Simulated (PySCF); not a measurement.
**NMR shielding calculation of AlH₃Br (charge −1)**

AlH₃Br, charge −1, SMILES [AlH3-][Br], computed with GIAO PBE0/pcSseg-1 NMR shielding, non-relativistic, gas phase (PySCF 2.14.0).

The geometry comes from this level: GFN2-xTB. Figures and captions count atoms from 1; the log counts them from 0 in places.

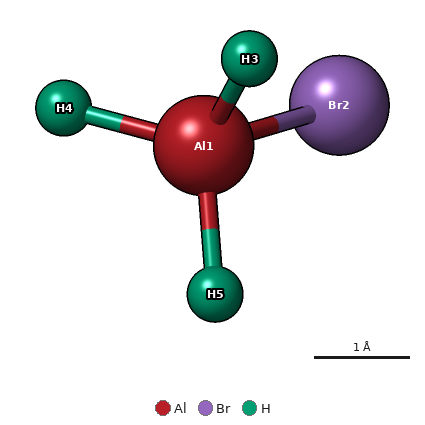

The structure (ball-and-stick view, seen at a tilt; atoms are numbered from 1 in the order of the input). Sticks mark near contacts.

### Summary

| quantity | value |
| --- | --- |
| outcome | converged |
| total energy | −2817.795236 hartree |
| HOMO | −2.40 eV |
| LUMO | 5.32 eV |
| isotropic shielding, Al | 447.8 ppm |
| isotropic shielding, Br | 2969.7 ppm |
| isotropic shielding, H | 27.4 ppm |
| hardware | 1 CPU thread, shared host |
| wall time | 7.6 s |
| peak memory | 0.39 GiB |

Spin–orbit coupling is left out, which matters for the heavy atoms.

### Input
```
{"job": {"kind": "nmr", "xc": "PBE0", "basis": "pcSseg-1"}, "charge": -1, "multiplicity": 1}
Al    -0.179091    -0.005435    -0.010663
Br     2.121724     0.060674     0.085900
H     -0.706195    -0.195630     1.492504
H     -0.657168     1.390536    -0.637496
H     -0.570648    -1.247292    -0.947429
```

The first line tells a small driver script what to run in PySCF; the rest is the geometry in Å.

Run as:
```bash
OMP_NUM_THREADS=1 python <driver script> task.json out
```

### Log
```
coarse grid: 21104 points
cycle   1  E = -2817.7714485523  dE = -1.440e+00  |g| = 6.700e-01  |ddm| = 1.923e+00
cycle   2  E = -2817.7917930202  dE = -2.034e-02  |g| = 2.451e-01  |ddm| = 5.290e-01
cycle   3  E = -2817.7949680419  dE = -3.175e-03  |g| = 5.213e-02  |ddm| = 1.208e-01
cycle   4  E = -2817.7952022166  dE = -2.342e-04  |g| = 1.187e-02  |ddm| = 4.662e-02
cycle   5  E = -2817.7952317792  dE = -2.956e-05  |g| = 8.644e-04  |ddm| = 1.612e-02
cycle   6  E = -2817.7952320402  dE = -2.610e-07  |g| = 1.954e-04  |ddm| = 1.720e-03
final grid: 41080 points
cycle   7  E = -2817.7952361875  dE = -7.301e-09  |g| = 1.697e-04  |ddm| = 4.475e-04
cycle   8  E = -2817.7952361887  dE = -1.149e-09  |g| = 1.695e-04  |ddm| = 3.022e-04
cycle   9  E = -2817.7952361917  dE = -2.958e-09  |g| = 8.266e-06  |ddm| = 1.289e-04
cycle  10  E = -2817.7952361917  dE = -2.819e-11  |g| = 9.177e-07  |ddm| = 9.651e-06
```

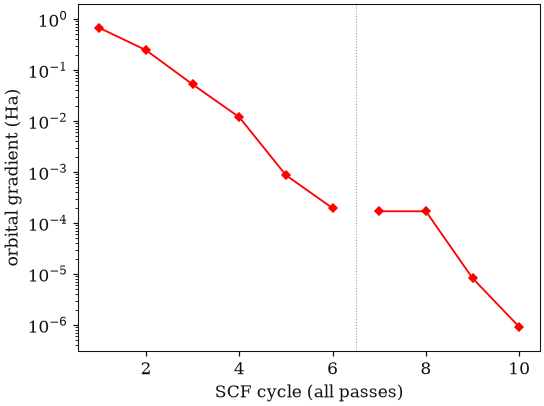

Convergence of the self-consistent field: orbital gradient against the SCF cycle. The dotted line marks the change from a coarse to the final integration grid. The first 6 cycles use a coarse grid, the final grid takes over at cycle 7, and the field converges after 10 cycles in all.

```
converged SCF energy = -2817.7952361917

GIAO shielding tensors (ppm)
atom      isotropic    diamagn.    paramagn.     s11        s22        s33       span
  0 Al     447.808     793.449    -345.641    434.121    434.342    474.961     40.840
  1 Br    2969.684    3126.115    -156.431   2926.840   2990.342   2991.870     65.030
  2 H       27.409      28.934      -1.526     23.819     25.800     32.607      8.788
  3 H       27.412      28.948      -1.536     23.812     25.804     32.620      8.808
  4 H       27.408      28.935      -1.527     23.812     25.799     32.614      8.801
```

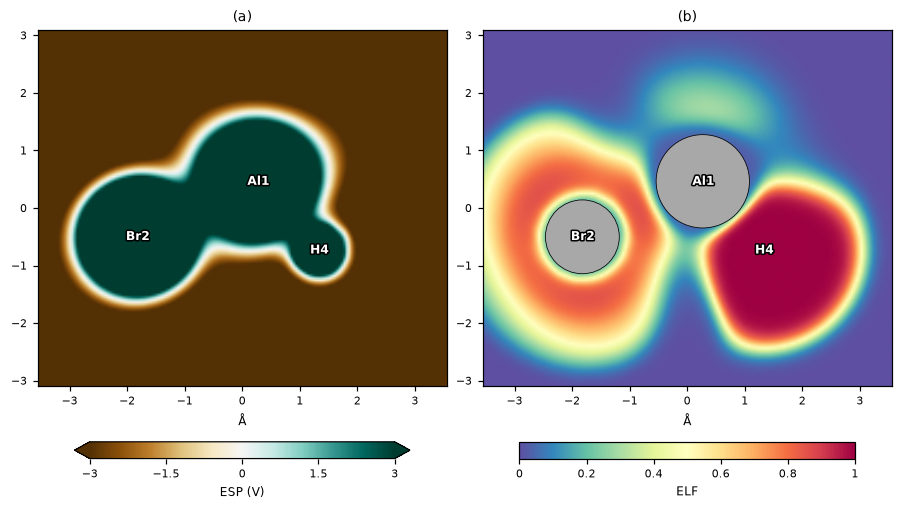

(a) electrostatic potential; (b) electron localisation function on the plane of atoms Br2, Al1 and H4. Grey discs, where drawn, cover atomic cores. The section cuts through Al, Br and H sites. Al–Br (2.30 Å): the ELF peaks at about 0.85 in the valence shell of Br, 1.1 Å from its nucleus, and is about 0.85 at the midpoint. Al–H (1.60 Å): the ELF climbs to about 1 towards the hydrogen, as it does in any bond to H.

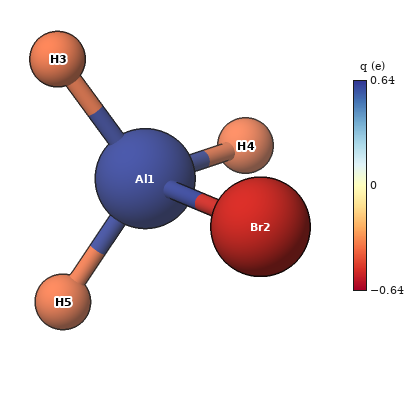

ESP-fitted charges, as the colour of each atom (ball-and-stick view, seen at a tilt; atoms are numbered from 1 in the order of the input). By element: Al +0.61, Br −0.52 and H −0.36 e.

Hardware: one thread of Intel Xeon Platinum 8488C. The machine was shared with other jobs.
